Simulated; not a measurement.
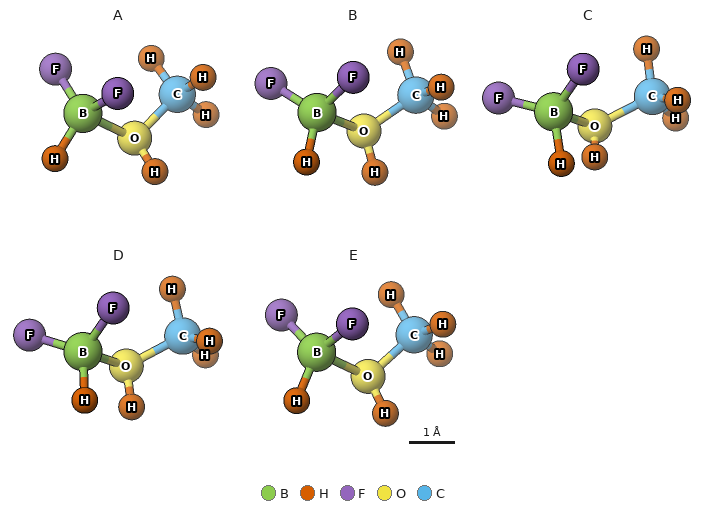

5 geometries from one relaxation of CH5BF2O (started from a transition state, displaced along its imaginary mode), in shuffled order. The picture is a ball-and-stick view, seen at a tilt.

Computed with RKS PBE0-D4/def2-TZVP. (force threshold 0.005 eV/Å; at most 200 steps)

Order the frames from highest to lowest energy.

Answer. C, D, B, E, A. They are steps 0, 2, 4, 7, 15, at +99.5 kJ/mol, +23.6 kJ/mol, +7.77 kJ/mol, +1.72 kJ/mol relative to the last. An F atom moves most after the best rigid fit: 0.91 Å. Largest moves by element: F 0.91 Å, H 0.83 Å, O 0.43 Å, C 0.13 Å, B 0.07 Å. Near-neighbour distances that change, for instance: B–H 1.576 → 2.200 Å, H–O 0.880 → 0.964 Å, B–O 1.645 → 1.712 Å, B–H 1.235 → 1.206 Å. Bond angles that change, for instance: B–O–H 69.9° → 107.2°, H–B–O 89.6° → 101.0°, F–B–O 107.6° → 101.6°. Among other motions, groups turn about B–O by about 60°. The energy falls by 99.5 kJ/mol in 15 geometry steps. Largest force component: 6 eV/Å at the start, 0.0021 eV/Å at the end. Cost: 74 s on 4 threads of Intel Xeon @ 2.50GHz (shared host).
